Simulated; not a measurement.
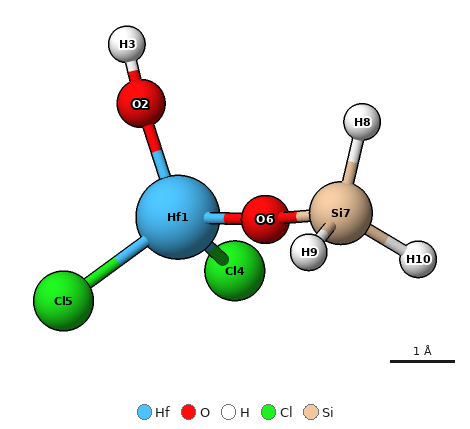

Fig. 1: The starting structure (ball-and-stick view, seen at a tilt; atoms are numbered from 1 in the order of the input). Sticks mark near contacts. Bond lengths as drawn: Cl–Hf 2.37 Å, Hf–O 1.91 to 1.93 Å, H–O 0.97 Å, H–Si 1.50 Å and O–Si 1.68 Å.

Molecular dynamics of HfSiH$_{4}$Cl$_{2}$O$_{2}$ (part 1 of 2)

- system: HfSiH$_{4}$Cl$_{2}$O$_{2}$
- method: RKS PBE-D4/def2-SVP

One setting was made poor on purpose. It belongs to a series of runs on one base structure; here: dynamics from the start. Figures and captions count atoms from 1; the log counts them from 0 in places.

The input
```yaml
crystal:
  periodic: [false, false, false]
  atoms:
    - { symbol: Hf, position_ang: [-0.075192, 0.077564, 0.176598] }
    - { symbol: O, position_ang: [0.143497, 0.582344, 2.006531] }
    - { symbol: H, position_ang: [0.200003, 0.754336, 2.954867] }
    - { symbol: Cl, position_ang: [2.045689, -0.323001, -0.803067] }
    - { symbol: Cl, position_ang: [-1.254418, 1.772993, -0.986584] }
    - { symbol: O, position_ang: [-1.107241, -1.555201, 0.08298] }
    - { symbol: Si, position_ang: [-2.01097, -2.975079, 0.134071] }
    - { symbol: H, position_ang: [-2.110675, -3.449499, 1.557543] }
    - { symbol: H, position_ang: [-3.386979, -2.704121, -0.404898] }
    - { symbol: H, position_ang: [-1.332713, -4.023135, -0.701441] }
basis:
  gaussian: { orbitals: def2-SVP }
hamiltonian:
  xc: pbe
  dispersion: d4
md:
  timestep: 0.5
  n_steps: 150
  ensemble: nvt_langevin
  temperature: 300.0
  initial_velocities: maxwell_boltzmann
  seed: 904758
  friction: 1.0
```

Hardware: 4 threads of AMD EPYC (Zen 5), 32 GiB of memory available, shared host.

Command:
```bash
dft run input.yaml --threads 4 --pin off --max-ram 5120MiB --backend cpu --events-out ev --progress --plain --runs-dir out
```

Output
```
Engine: dft, x86_64-unknown-linux-gnu
Functional definition: PBE
  parameter kappa = 0.804
  parameter beta = 0.06672455060314922
  exchange = pbe_x(kappa = kappa, mu = beta*pi^2/3)
  correlation = pbe_c(beta = beta)
1418 factors; their error is unknown
mean field evaluation 1: about -38353.7453 eV, gradient 8.3e1 eV
mean field evaluation 2: about -38188.2377 eV, gradient 2.8e2 eV
mean field evaluation 4: about -38365.4567 eV, gradient 1.8e1 eV
mean field evaluation 8: about -38366.3348 eV, gradient 2.2e-1 eV
mean field evaluation 16: about -38366.2228 eV, gradient 8.7e-4 eV
mean field -38366.22284004 eV, -1409.9326838115 hartree, gradient 4.9e-5 eV, S^2 0.000000; 0 other end points of the search recorded, 0 dependent functions left out
the calculation of the forces begins
reference -38366.22291781 eV, -1409.9326866695 hartree; 40, 40 occupied and 94, 94 virtual orbitals, 1418 factors
md step     0: t =     0.00 fs  T =   270.0 K  F+E_penalty+E_count = -38366.48316835 eV  E_kin = 0.349002 eV  (30 SCF iters)
these checks for a lower state are left out or cut short: starts, cluster_reference, orbital_swaps, neighbouring_geometries, increment
1418 factors; their error is unknown
mean field -38366.21903226 eV, -1409.9325438784 hartree, gradient 8.9e-6 eV, S^2 0.000000; 0 other end points of the search recorded, 0 dependent functions left out
the calculation of the forces begins
reference -38366.21911001 eV, -1409.9325467355 hartree; 40, 40 occupied and 94, 94 virtual orbitals, 1418 factors
md step     1: t =     0.50 fs  T =   301.8 K  F+E_penalty+E_count = -38366.47925109 eV  E_kin = 0.390090 eV  (33 SCF iters, 3 dispersion substeps)
[... from here on the SCF iterations and repeated set-up lines of each step are left out, up to the last step ...]
md step     2: t =     1.00 fs  T =   196.6 K  F+E_penalty+E_count = -38366.47286015 eV  E_kin = 0.254187 eV  (32 SCF iters, 3 dispersion substeps)
md step     3: t =     1.50 fs  T =   174.6 K  F+E_penalty+E_count = -38366.46551750 eV  E_kin = 0.225742 eV  (32 SCF iters, 3 dispersion substeps)
md step     4: t =     2.00 fs  T =   163.3 K  F+E_penalty+E_count = -38366.45102610 eV  E_kin = 0.211078 eV  (32 SCF iters, 3 dispersion substeps)
md step     5: t =     2.50 fs  T =   307.2 K  F+E_penalty+E_count = -38366.43618690 eV  E_kin = 0.397071 eV  (32 SCF iters, 3 dispersion substeps)
md step     6: t =     3.00 fs  T =   405.5 K  F+E_penalty+E_count = -38366.43047207 eV  E_kin = 0.524098 eV  (32 SCF iters, 3 dispersion substeps)
md step     7: t =     3.50 fs  T =   445.6 K  F+E_penalty+E_count = -38366.43203904 eV  E_kin = 0.576041 eV  (33 SCF iters, 3 dispersion substeps)
md step     8: t =     4.00 fs  T =   411.7 K  F+E_penalty+E_count = -38366.43625019 eV  E_kin = 0.532217 eV  (32 SCF iters, 3 dispersion substeps)
md step     9: t =     4.50 fs  T =   230.1 K  F+E_penalty+E_count = -38366.44538396 eV  E_kin = 0.297405 eV  (32 SCF iters, 3 dispersion substeps)
md step    10: t =     5.00 fs  T =   227.1 K  F+E_penalty+E_count = -38366.45272872 eV  E_kin = 0.293578 eV  (32 SCF iters, 3 dispersion substeps)
md step    11: t =     5.50 fs  T =   280.2 K  F+E_penalty+E_count = -38366.45575351 eV  E_kin = 0.362127 eV  (32 SCF iters, 3 dispersion substeps)
md step    12: t =     6.00 fs  T =   136.9 K  F+E_penalty+E_count = -38366.45628044 eV  E_kin = 0.177010 eV  (32 SCF iters, 3 dispersion substeps)
md step    13: t =     6.50 fs  T =   223.6 K  F+E_penalty+E_count = -38366.46013782 eV  E_kin = 0.289073 eV  (32 SCF iters, 3 dispersion substeps)
md step    14: t =     7.00 fs  T =   242.5 K  F+E_penalty+E_count = -38366.46263104 eV  E_kin = 0.313514 eV  (31 SCF iters, 3 dispersion substeps)
md step    15: t =     7.50 fs  T =   176.3 K  F+E_penalty+E_count = -38366.45980587 eV  E_kin = 0.227904 eV  (32 SCF iters, 3 dispersion substeps)
md step    16: t =     8.00 fs  T =   314.1 K  F+E_penalty+E_count = -38366.45467082 eV  E_kin = 0.406047 eV  (32 SCF iters, 3 dispersion substeps)
md step    17: t =     8.50 fs  T =   290.7 K  F+E_penalty+E_count = -38366.44957919 eV  E_kin = 0.375695 eV  (32 SCF iters, 3 dispersion substeps)
md step    18: t =     9.00 fs  T =   187.7 K  F+E_penalty+E_count = -38366.44451388 eV  E_kin = 0.242622 eV  (29 SCF iters, 3 dispersion substeps)
md step    19: t =     9.50 fs  T =   240.1 K  F+E_penalty+E_count = -38366.44387685 eV  E_kin = 0.310383 eV  (32 SCF iters, 3 dispersion substeps)
md step    20: t =    10.00 fs  T =   294.2 K  F+E_penalty+E_count = -38366.44892941 eV  E_kin = 0.380344 eV  (32 SCF iters, 3 dispersion substeps)
md step    21: t =    10.50 fs  T =   219.4 K  F+E_penalty+E_count = -38366.45210528 eV  E_kin = 0.283641 eV  (32 SCF iters, 3 dispersion substeps)
md step    22: t =    11.00 fs  T =   339.8 K  F+E_penalty+E_count = -38366.45034641 eV  E_kin = 0.439191 eV  (32 SCF iters, 3 dispersion substeps)
md step    23: t =    11.50 fs  T =   327.8 K  F+E_penalty+E_count = -38366.44331650 eV  E_kin = 0.423773 eV  (32 SCF iters, 3 dispersion substeps)
md step    24: t =    12.00 fs  T =   338.5 K  F+E_penalty+E_count = -38366.43208789 eV  E_kin = 0.437583 eV  (32 SCF iters, 3 dispersion substeps)
md step    25: t =    12.50 fs  T =   403.9 K  F+E_penalty+E_count = -38366.42360873 eV  E_kin = 0.522058 eV  (32 SCF iters, 3 dispersion substeps)
md step    26: t =    13.00 fs  T =   393.9 K  F+E_penalty+E_count = -38366.42160888 eV  E_kin = 0.509184 eV  (32 SCF iters, 3 dispersion substeps)
md step    27: t =    13.50 fs  T =   303.8 K  F+E_penalty+E_count = -38366.41954448 eV  E_kin = 0.392685 eV  (32 SCF iters, 3 dispersion substeps)
md step    28: t =    14.00 fs  T =   301.3 K  F+E_penalty+E_count = -38366.41719563 eV  E_kin = 0.389516 eV  (32 SCF iters, 3 dispersion substeps)
md step    29: t =    14.50 fs  T =   321.1 K  F+E_penalty+E_count = -38366.41180034 eV  E_kin = 0.415086 eV  (32 SCF iters, 3 dispersion substeps)
md step    30: t =    15.00 fs  T =   393.5 K  F+E_penalty+E_count = -38366.39778138 eV  E_kin = 0.508628 eV  (32 SCF iters, 3 dispersion substeps)
md step    31: t =    15.50 fs  T =   316.3 K  F+E_penalty+E_count = -38366.38897732 eV  E_kin = 0.408873 eV  (33 SCF iters, 3 dispersion substeps)
md step    32: t =    16.00 fs  T =   315.2 K  F+E_penalty+E_count = -38366.37964974 eV  E_kin = 0.407474 eV  (32 SCF iters, 3 dispersion substeps)
md step    33: t =    16.50 fs  T =   320.7 K  F+E_penalty+E_count = -38366.36829246 eV  E_kin = 0.414509 eV  (32 SCF iters, 3 dispersion substeps)
md step    34: t =    17.00 fs  T =   255.3 K  F+E_penalty+E_count = -38366.37837545 eV  E_kin = 0.330033 eV  (32 SCF iters, 3 dispersion substeps)
md step    35: t =    17.50 fs  T =   296.2 K  F+E_penalty+E_count = -38366.39745510 eV  E_kin = 0.382881 eV  (32 SCF iters, 3 dispersion substeps)
md step    36: t =    18.00 fs  T =   341.1 K  F+E_penalty+E_count = -38366.40729159 eV  E_kin = 0.440968 eV  (32 SCF iters, 3 dispersion substeps)
md step    37: t =    18.50 fs  T =   367.7 K  F+E_penalty+E_count = -38366.40932899 eV  E_kin = 0.475335 eV  (30 SCF iters, 3 dispersion substeps)
md step    38: t =    19.00 fs  T =   356.2 K  F+E_penalty+E_count = -38366.41878281 eV  E_kin = 0.460425 eV  (32 SCF iters, 3 dispersion substeps)
md step    39: t =    19.50 fs  T =   219.0 K  F+E_penalty+E_count = -38366.42600041 eV  E_kin = 0.283019 eV  (32 SCF iters, 3 dispersion substeps)
md step    40: t =    20.00 fs  T =   201.1 K  F+E_penalty+E_count = -38366.43364286 eV  E_kin = 0.259965 eV  (32 SCF iters, 3 dispersion substeps)
md step    41: t =    20.50 fs  T =   271.0 K  F+E_penalty+E_count = -38366.44490031 eV  E_kin = 0.350292 eV  (32 SCF iters, 3 dispersion substeps)
md step    42: t =    21.00 fs  T =   266.3 K  F+E_penalty+E_count = -38366.44624249 eV  E_kin = 0.344254 eV  (32 SCF iters, 3 dispersion substeps)
md step    43: t =    21.50 fs  T =   300.2 K  F+E_penalty+E_count = -38366.44812434 eV  E_kin = 0.388018 eV  (31 SCF iters, 3 dispersion substeps)
md step    44: t =    22.00 fs  T =   225.3 K  F+E_penalty+E_count = -38366.45102923 eV  E_kin = 0.291211 eV  (31 SCF iters, 3 dispersion substeps)
md step    45: t =    22.50 fs  T =   327.4 K  F+E_penalty+E_count = -38366.45454854 eV  E_kin = 0.423160 eV  (32 SCF iters, 3 dispersion substeps)
md step    46: t =    23.00 fs  T =   280.1 K  F+E_penalty+E_count = -38366.45938578 eV  E_kin = 0.362016 eV  (32 SCF iters, 3 dispersion substeps)
md step    47: t =    23.50 fs  T =   341.2 K  F+E_penalty+E_count = -38366.45989509 eV  E_kin = 0.440987 eV  (32 SCF iters, 3 dispersion substeps)
md step    48: t =    24.00 fs  T =   508.5 K  F+E_penalty+E_count = -38366.45695487 eV  E_kin = 0.657337 eV  (32 SCF iters, 3 dispersion substeps)
md step    49: t =    24.50 fs  T =   260.2 K  F+E_penalty+E_count = -38366.45182084 eV  E_kin = 0.336379 eV  (32 SCF iters, 3 dispersion substeps)
md step    50: t =    25.00 fs  T =   211.7 K  F+E_penalty+E_count = -38366.44110311 eV  E_kin = 0.273632 eV  (32 SCF iters, 3 dispersion substeps)
md step    51: t =    25.50 fs  T =   225.4 K  F+E_penalty+E_count = -38366.42814881 eV  E_kin = 0.291358 eV  (31 SCF iters, 3 dispersion substeps)
md step    52: t =    26.00 fs  T =   267.3 K  F+E_penalty+E_count = -38366.41826484 eV  E_kin = 0.345541 eV  (32 SCF iters, 3 dispersion substeps)
md step    53: t =    26.50 fs  T =   376.1 K  F+E_penalty+E_count = -38366.40589293 eV  E_kin = 0.486135 eV  (32 SCF iters, 3 dispersion substeps)
md step    54: t =    27.00 fs  T =   265.0 K  F+E_penalty+E_count = -38366.38739840 eV  E_kin = 0.342583 eV  (32 SCF iters, 3 dispersion substeps)
md step    55: t =    27.50 fs  T =   349.0 K  F+E_penalty+E_count = -38366.36527955 eV  E_kin = 0.451080 eV  (32 SCF iters, 3 dispersion substeps)
md step    56: t =    28.00 fs  T =   235.0 K  F+E_penalty+E_count = -38366.35965667 eV  E_kin = 0.303809 eV  (30 SCF iters, 3 dispersion substeps)
md step    57: t =    28.50 fs  T =   264.8 K  F+E_penalty+E_count = -38366.36912473 eV  E_kin = 0.342274 eV  (32 SCF iters, 3 dispersion substeps)
md step    58: t =    29.00 fs  T =   324.8 K  F+E_penalty+E_count = -38366.37343492 eV  E_kin = 0.419772 eV  (31 SCF iters, 3 dispersion substeps)
md step    59: t =    29.50 fs  T =   321.4 K  F+E_penalty+E_count = -38366.37710455 eV  E_kin = 0.415405 eV  (32 SCF iters, 3 dispersion substeps)
md step    60: t =    30.00 fs  T =   240.1 K  F+E_penalty+E_count = -38366.39532137 eV  E_kin = 0.310352 eV  (33 SCF iters, 3 dispersion substeps)
md step    61: t =    30.50 fs  T =   439.7 K  F+E_penalty+E_count = -38366.41559209 eV  E_kin = 0.568411 eV  (32 SCF iters, 3 dispersion substeps)
md step    62: t =    31.00 fs  T =   421.6 K  F+E_penalty+E_count = -38366.41827800 eV  E_kin = 0.544982 eV  (31 SCF iters, 3 dispersion substeps)
md step    63: t =    31.50 fs  T =   431.1 K  F+E_penalty+E_count = -38366.40821150 eV  E_kin = 0.557261 eV  (32 SCF iters, 3 dispersion substeps)
md step    64: t =    32.00 fs  T =   518.7 K  F+E_penalty+E_count = -38366.38835234 eV  E_kin = 0.670535 eV  (32 SCF iters, 3 dispersion substeps)
md step    65: t =    32.50 fs  T =   310.1 K  F+E_penalty+E_count = -38366.35967174 eV  E_kin = 0.400799 eV  (31 SCF iters, 3 dispersion substeps)
md step    66: t =    33.00 fs  T =   156.8 K  F+E_penalty+E_count = -38366.33655552 eV  E_kin = 0.202692 eV  (32 SCF iters, 3 dispersion substeps)
md step    67: t =    33.50 fs  T =   282.6 K  F+E_penalty+E_count = -38366.33215343 eV  E_kin = 0.365328 eV  (32 SCF iters, 3 dispersion substeps)
md step    68: t =    34.00 fs  T =   251.7 K  F+E_penalty+E_count = -38366.34775922 eV  E_kin = 0.325297 eV  (32 SCF iters, 3 dispersion substeps)
md step    69: t =    34.50 fs  T =   268.0 K  F+E_penalty+E_count = -38366.36100131 eV  E_kin = 0.346460 eV  (32 SCF iters, 3 dispersion substeps)
md step    70: t =    35.00 fs  T =   291.2 K  F+E_penalty+E_count = -38366.36936738 eV  E_kin = 0.376392 eV  (32 SCF iters, 3 dispersion substeps)
md step    71: t =    35.50 fs  T =   311.8 K  F+E_penalty+E_count = -38366.36738323 eV  E_kin = 0.403094 eV  (33 SCF iters, 3 dispersion substeps)
md step    72: t =    36.00 fs  T =   250.6 K  F+E_penalty+E_count = -38366.36100415 eV  E_kin = 0.323864 eV  (33 SCF iters, 3 dispersion substeps)
md step    73: t =    36.50 fs  T =   380.5 K  F+E_penalty+E_count = -38366.36484574 eV  E_kin = 0.491791 eV  (31 SCF iters, 3 dispersion substeps)
md step    74: t =    37.00 fs  T =   310.2 K  F+E_penalty+E_count = -38366.35493535 eV  E_kin = 0.401000 eV  (32 SCF iters, 3 dispersion substeps)
md step    75: t =    37.50 fs  T =   359.9 K  F+E_penalty+E_count = -38366.32095124 eV  E_kin = 0.465235 eV  (30 SCF iters, 3 dispersion substeps)
md step    76: t =    38.00 fs  T =   476.0 K  F+E_penalty+E_count = -38366.28095622 eV  E_kin = 0.615227 eV  (33 SCF iters, 3 dispersion substeps)
md step    77: t =    38.50 fs  T =   369.7 K  F+E_penalty+E_count = -38366.25904440 eV  E_kin = 0.477836 eV  (32 SCF iters, 3 dispersion substeps)
md step    78: t =    39.00 fs  T =   361.9 K  F+E_penalty+E_count = -38366.27777574 eV  E_kin = 0.467802 eV  (32 SCF iters, 3 dispersion substeps)
md step    79: t =    39.50 fs  T =   333.2 K  F+E_penalty+E_count = -38366.31297110 eV  E_kin = 0.430636 eV  (33 SCF iters, 3 dispersion substeps)
md step    80: t =    40.00 fs  T =   314.6 K  F+E_penalty+E_count = -38366.33288404 eV  E_kin = 0.406700 eV  (33 SCF iters, 3 dispersion substeps)
md step    81: t =    40.50 fs  T =   351.9 K  F+E_penalty+E_count = -38366.34422593 eV  E_kin = 0.454838 eV  (32 SCF iters, 3 dispersion substeps)
md step    82: t =    41.00 fs  T =   302.9 K  F+E_penalty+E_count = -38366.35052257 eV  E_kin = 0.391550 eV  (32 SCF iters, 3 dispersion substeps)
md step    83: t =    41.50 fs  T =   264.2 K  F+E_penalty+E_count = -38366.35576544 eV  E_kin = 0.341516 eV  (32 SCF iters, 3 dispersion substeps)
md step    84: t =    42.00 fs  T =   160.8 K  F+E_penalty+E_count = -38366.36708015 eV  E_kin = 0.207912 eV  (32 SCF iters, 3 dispersion substeps)
md step    85: t =    42.50 fs  T =   246.3 K  F+E_penalty+E_count = -38366.37390751 eV  E_kin = 0.318405 eV  (32 SCF iters, 3 dispersion substeps)
md step    86: t =    43.00 fs  T =   221.8 K  F+E_penalty+E_count = -38366.37544702 eV  E_kin = 0.286737 eV  (32 SCF iters, 3 dispersion substeps)
md step    87: t =    43.50 fs  T =   248.3 K  F+E_penalty+E_count = -38366.37546622 eV  E_kin = 0.320979 eV  (32 SCF iters, 3 dispersion substeps)
md step    88: t =    44.00 fs  T =   241.0 K  F+E_penalty+E_count = -38366.37285105 eV  E_kin = 0.311545 eV  (32 SCF iters, 3 dispersion substeps)
md step    89: t =    44.50 fs  T =   177.8 K  F+E_penalty+E_count = -38366.36666677 eV  E_kin = 0.229875 eV  (32 SCF iters, 3 dispersion substeps)
md step    90: t =    45.00 fs  T =   324.6 K  F+E_penalty+E_count = -38366.36465051 eV  E_kin = 0.419572 eV  (32 SCF iters, 3 dispersion substeps)
md step    91: t =    45.50 fs  T =   342.3 K  F+E_penalty+E_count = -38366.36530324 eV  E_kin = 0.442502 eV  (32 SCF iters, 3 dispersion substeps)
md step    92: t =    46.00 fs  T =   280.0 K  F+E_penalty+E_count = -38366.36275921 eV  E_kin = 0.361988 eV  (32 SCF iters, 3 dispersion substeps)
md step    93: t =    46.50 fs  T =   180.8 K  F+E_penalty+E_count = -38366.36111668 eV  E_kin = 0.233696 eV  (32 SCF iters, 3 dispersion substeps)
md step    94: t =    47.00 fs  T =   396.6 K  F+E_penalty+E_count = -38366.35435522 eV  E_kin = 0.512664 eV  (30 SCF iters, 3 dispersion substeps)
md step    95: t =    47.50 fs  T =   288.4 K  F+E_penalty+E_count = -38366.34711725 eV  E_kin = 0.372845 eV  (32 SCF iters, 3 dispersion substeps)
md step    96: t =    48.00 fs  T =   184.4 K  F+E_penalty+E_count = -38366.34165371 eV  E_kin = 0.238362 eV  (32 SCF iters, 3 dispersion substeps)
md step    97: t =    48.50 fs  T =   284.5 K  F+E_penalty+E_count = -38366.33026351 eV  E_kin = 0.367809 eV  (32 SCF iters, 3 dispersion substeps)
md step    98: t =    49.00 fs  T =   305.8 K  F+E_penalty+E_count = -38366.32465748 eV  E_kin = 0.395327 eV  (32 SCF iters, 3 dispersion substeps)
md step    99: t =    49.50 fs  T =   440.8 K  F+E_penalty+E_count = -38366.32648105 eV  E_kin = 0.569804 eV  (31 SCF iters, 3 dispersion substeps)
md step   100: t =    50.00 fs  T =   571.2 K  F+E_penalty+E_count = -38366.32485568 eV  E_kin = 0.738336 eV  (31 SCF iters, 3 dispersion substeps)
md step   101: t =    50.50 fs  T =   414.3 K  F+E_penalty+E_count = -38366.32335415 eV  E_kin = 0.535554 eV  (31 SCF iters, 3 dispersion substeps)
md step   102: t =    51.00 fs  T =   472.9 K  F+E_penalty+E_count = -38366.32573186 eV  E_kin = 0.611287 eV  (31 SCF iters, 3 dispersion substeps)
md step   103: t =    51.50 fs  T =   510.2 K  F+E_penalty+E_count = -38366.32991460 eV  E_kin = 0.659421 eV  (32 SCF iters, 3 dispersion substeps)
md step   104: t =    52.00 fs  T =   527.5 K  F+E_penalty+E_count = -38366.32841363 eV  E_kin = 0.681803 eV  (31 SCF iters, 3 dispersion substeps)
md step   105: t =    52.50 fs  T =   303.9 K  F+E_penalty+E_count = -38366.31436061 eV  E_kin = 0.392781 eV  (31 SCF iters, 3 dispersion substeps)
md step   106: t =    53.00 fs  T =   276.1 K  F+E_penalty+E_count = -38366.29948694 eV  E_kin = 0.356895 eV  (32 SCF iters, 3 dispersion substeps)
md step   107: t =    53.50 fs  T =   180.2 K  F+E_penalty+E_count = -38366.30061424 eV  E_kin = 0.232878 eV  (32 SCF iters, 3 dispersion substeps)
md step   108: t =    54.00 fs  T =   177.4 K  F+E_penalty+E_count = -38366.31504821 eV  E_kin = 0.229290 eV  (32 SCF iters, 3 dispersion substeps)
md step   109: t =    54.50 fs  T =   220.8 K  F+E_penalty+E_count = -38366.33017596 eV  E_kin = 0.285355 eV  (32 SCF iters, 3 dispersion substeps)
md step   110: t =    55.00 fs  T =   363.9 K  F+E_penalty+E_count = -38366.33847131 eV  E_kin = 0.470362 eV  (32 SCF iters, 3 dispersion substeps)
md step   111: t =    55.50 fs  T =   394.8 K  F+E_penalty+E_count = -38366.33487790 eV  E_kin = 0.510368 eV  (32 SCF iters, 3 dispersion substeps)
md step   112: t =    56.00 fs  T =   359.1 K  F+E_penalty+E_count = -38366.32011766 eV  E_kin = 0.464215 eV  (32 SCF iters, 3 dispersion substeps)
md step   113: t =    56.50 fs  T =   195.5 K  F+E_penalty+E_count = -38366.30740591 eV  E_kin = 0.252674 eV  (29 SCF iters, 3 dispersion substeps)
md step   114: t =    57.00 fs  T =   252.5 K  F+E_penalty+E_count = -38366.30733796 eV  E_kin = 0.326384 eV  (32 SCF iters, 3 dispersion substeps)
md step   115: t =    57.50 fs  T =   314.1 K  F+E_penalty+E_count = -38366.31445057 eV  E_kin = 0.406060 eV  (31 SCF iters, 3 dispersion substeps)
md step   116: t =    58.00 fs  T =   358.1 K  F+E_penalty+E_count = -38366.32625949 eV  E_kin = 0.462912 eV  (32 SCF iters, 3 dispersion substeps)
md step   117: t =    58.50 fs  T =   280.5 K  F+E_penalty+E_count = -38366.33375022 eV  E_kin = 0.362637 eV  (32 SCF iters, 3 dispersion substeps)
```

Cost: the PBE-D4/def2-SVP dynamics run behind this (10 atoms in its input) took 1.9 min (wall time) on 4 threads of AMD EPYC 9R45 (Zen 5). The machine was shared, so the time is rough. The program was a development build.
